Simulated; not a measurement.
```sh
dft run in.yaml --threads 2 --pin off --events-out ev --progress --plain --max-ram 4352MiB
```

```yaml
crystal:
  periodic: [false, false, false]
  atoms:
    - {symbol: C, position_ang: [-0.895876, 0.682428, -0.305338]}
    - {symbol: C, position_ang: [1.598719, -1.202165, 0.587598]}
    - {symbol: Si, position_ang: [0.484435, -0.577350, -0.419932]}
    - {symbol: H, position_ang: [-1.848707, 0.213995, -0.553450]}
    - {symbol: H, position_ang: [-0.713297, 1.498858, -1.004629]}
    - {symbol: H, position_ang: [-0.931654, 1.071310, 0.712074]}
    - {symbol: H, position_ang: [2.426195, -1.866264, 0.774364]}
basis:
  gaussian: {orbitals: def2-TZVPP}
hamiltonian: {xc: r2scan, dispersion: d4}
```

Work out the structure from the coordinates.

It has 7 atoms: 2 carbon, 4 hydrogen and 1 silicon (C₂H₄Si). The point group is Cs. Coordination: 1 C tetrahedral; 1 C bent; 1 Si bent.

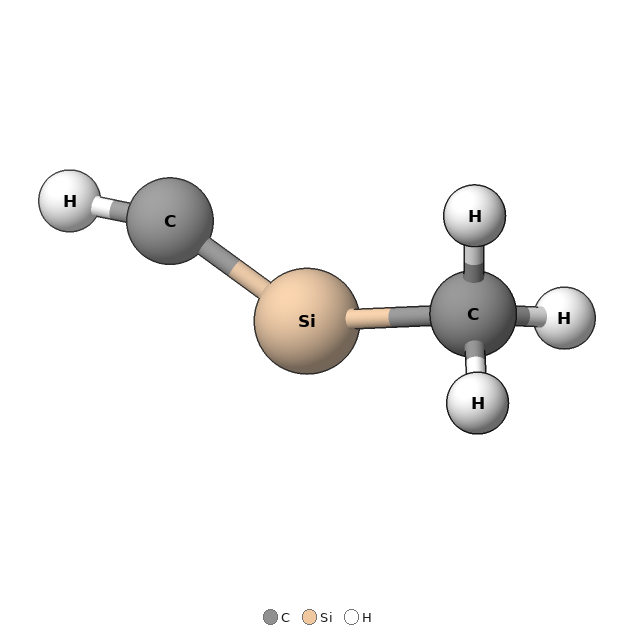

Time and hardware: the r2SCAN-D4/def2-TZVPP run behind this (7 atoms in its input) took 3.1 s (wall time) on 2 threads of Arm Neoverse V1. The host was shared, and the program was a development build.
